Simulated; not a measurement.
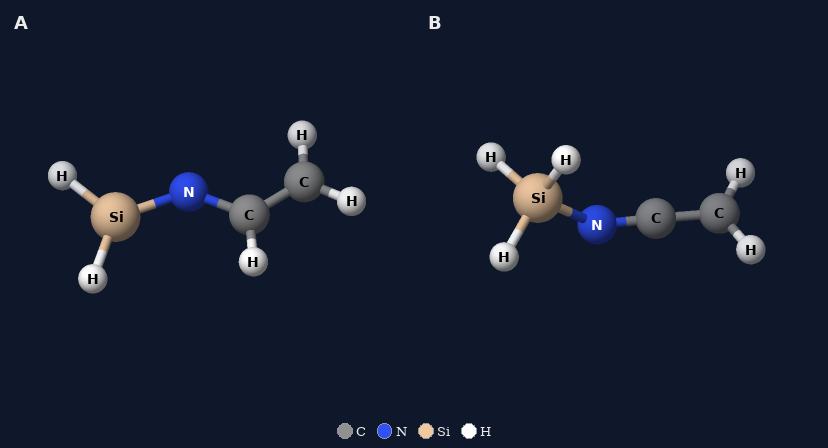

2 stationary structures of one formula. Geometries: PBE0-D4/def2-TZVP. Electronic energies: PBE0-D4/def2-TZVP, without zero-point energy. No frequency run is at hand to confirm each as a minimum. Each is one conformer, not always the lowest.

**Rank them by energy, lowest first.**

B is lowest; A lies 20.6 kcal/mol above it.

Give E(B) − E(A) in kcal/mol at these levels too: B3LYP-D4/def2-TZVPP; RHF-CCSD(T) (frozen core)/def2-TZVPP; PBE0-D4/def2-TZVPP; PBE0-D4/def2-TZVP; ωB97M-V/def2-TZVPP; PBE-D4/def2-TZVPP; r2SCAN-D4/def2-TZVPP.

```tsv
level	E(B) − E(A) (kcal/mol)
B3LYP-D4/def2-TZVPP	−20.6
RHF-CCSD(T) (frozen core)/def2-TZVPP	−19.8
PBE0-D4/def2-TZVPP	−20.4
PBE0-D4/def2-TZVP	−20.6
ωB97M-V/def2-TZVPP	−22.3
PBE-D4/def2-TZVPP	−18.0
r2SCAN-D4/def2-TZVPP	−21.0
```

Run times: 14 timed runs behind this (inputs of 9 atoms) needed 2.5 to 87 s of wall time each (median 5.2 s), on 2 threads of Arm Neoverse V1. The hosts were shared with other jobs. The program was a development build.
